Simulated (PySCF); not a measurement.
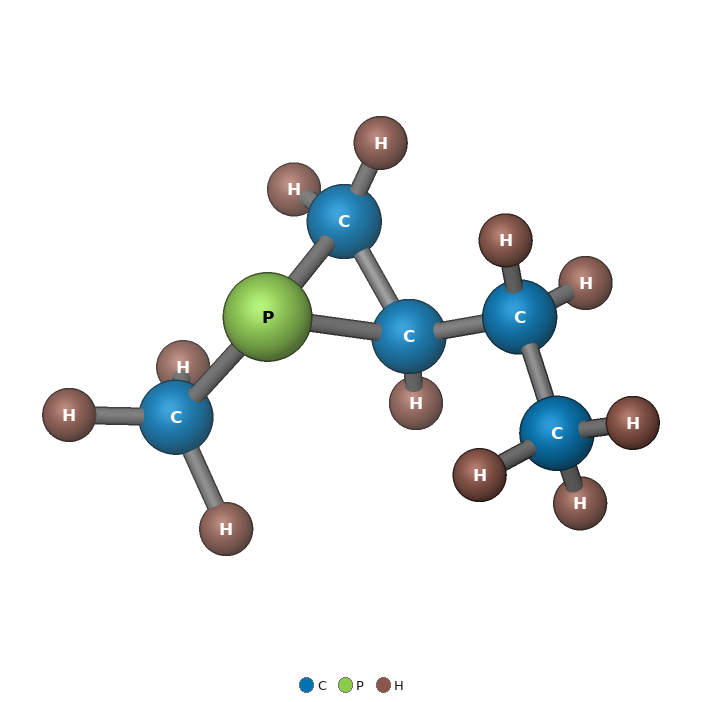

Geometry: a distorted geometry made from a computed GFN2-xTB structure, not a minimum. Level of theory: ωB97X-D/def2-SVPD, gas phase (PySCF 2.14.0). Excitations: vertical, linear response.

Computed properties:

The species is C5H11P (`CC[C@@H]1CP1C`).
- dipole moment: 1.16 D
- HOMO energy (Kohn–Sham orbital): −8.65 eV
- LUMO energy (Kohn–Sham orbital): 1.87 eV
- HOMO–LUMO gap: 10.52 eV
- mean static polarisability: 89.9 bohr³
- lowest vertical singlet excitation: 5.94 eV
- its oscillator strength: 0.028
- brightest of the 5 lowest singlets: 7.31 eV
- its oscillator strength: 0.12

Timing: the TDDFT wB97X-D/def2-SVPD run behind this (17 atoms in its input) took 43 s (wall time) on one thread (processor not recorded).
